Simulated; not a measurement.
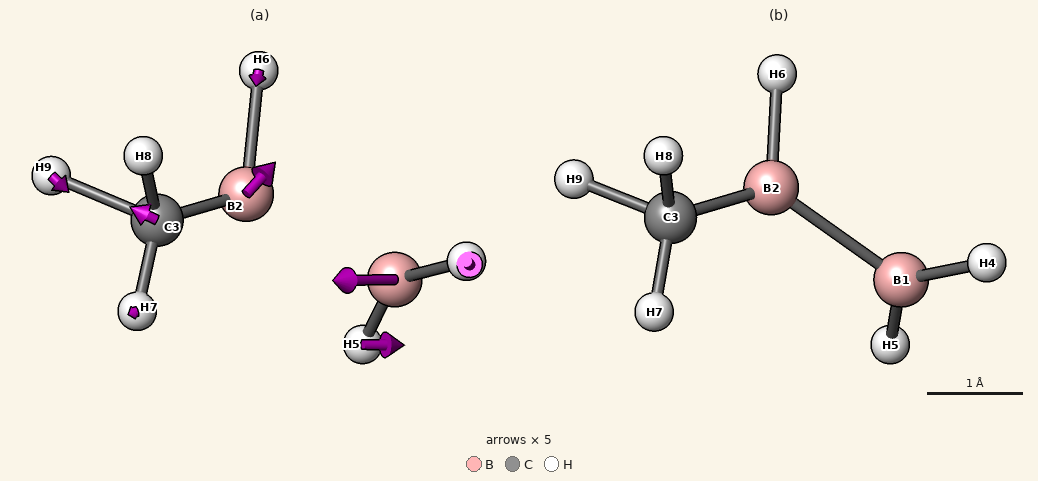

The structure of CH6B2 before (left) and after (right) a relaxation, at one scale. The purple arrows give the displacements, magnified 5 times.

Style: ball-and-stick. Shown at a tilt.

Level of theory: RKS B3LYP5/def2-TZVPP.

Input
```yaml
crystal:
  periodic: [false, false, false]
  atoms:
    - {symbol: B, position_ang: [-0.861152, 0.990738, -1.415433]}
    - {symbol: B, position_ang: [0.169562, 0.355808, 0.056365]}
    - {symbol: C, position_ang: [0.268049, -0.776763, 0.683634]}
    - {symbol: H, position_ang: [-0.162887, 0.304112, -2.403373]}
    - {symbol: H, position_ang: [-1.817548, 1.266615, -1.003158]}
    - {symbol: H, position_ang: [1.109393, 1.385899, 0.273315]}
    - {symbol: H, position_ang: [-0.437766, -1.553029, 0.636433]}
    - {symbol: H, position_ang: [1.276056, -1.338907, 0.690705]}
    - {symbol: H, position_ang: [0.455942, -0.524572, 1.939695]}
basis:
  gaussian: {orbitals: def2-TZVPP}
hamiltonian: {xc: {name: B3LYP5}}
relax: {f_tol: 0.0001, max_steps: 2}
```

Launched with:
```bash
dft run in.yaml --threads 2 --pin off --events-out ev --progress --plain --max-ram 4352MiB
```

Question: What changed between the two?

Answer: The relaxation stopped without meeting its thresholds, so the last structure isn't shown to be converged. The input was poor on purpose: steps. After 1 geometry step the energy has fallen by 294.8 kJ/mol. The largest force component goes from 13 to 4.7 eV/Å. The largest move after the best rigid fit is that of B1, 0.20 Å. Largest moves by element: B 0.20 Å, H 0.10 Å, C 0.07 Å. Near-neighbour distances that change, for instance: B1–B2 1.906 → 1.729 Å, B2–C3 1.298 → 1.432 Å, B2–H6 1.411 → 1.289 Å, B1–H5 1.077 → 1.184 Å. Bond angles that change, for instance: H4–B1–H5 147.5° → 135.9°, H8–C3–H9 87.8° → 93.7°, B2–C3–H8 119.6° → 116.0°.

The run behind this (9 atoms in its input) lasted 4.7 s of wall time on 2 threads of Arm Neoverse V1. The host was shared, and the program was a development build.
